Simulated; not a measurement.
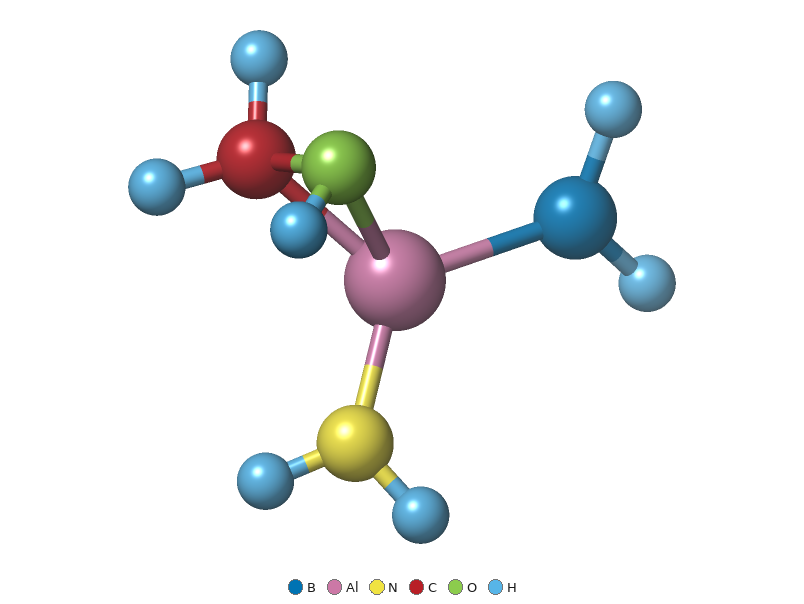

Rendered structure (ball-and-stick style).

Computed geometry: PBE-D4/def2-SVP optimisation. No frequency run is at hand to confirm it as a minimum.

> Which formula does it have?

CH7AlBNO, 12 atoms: 1 carbon, 7 hydrogen, 1 aluminium, 1 boron, 1 nitrogen and 1 oxygen.

> How many bonds of each kind are drawn?

2 N–H, 2 C–H, 2 B–H, 1 Al–B, 1 Al–N, 1 C–O, 1 Al–O, 1 O–H, 1 C–Al. Sticks follow a distance rule.

> Which point group does it belong to?

C1.

Timing: the calculation behind this (12 atoms in its input) took 19 s of wall time on 4 threads of Arm Neoverse V1. The host was shared, and the program was a development build.
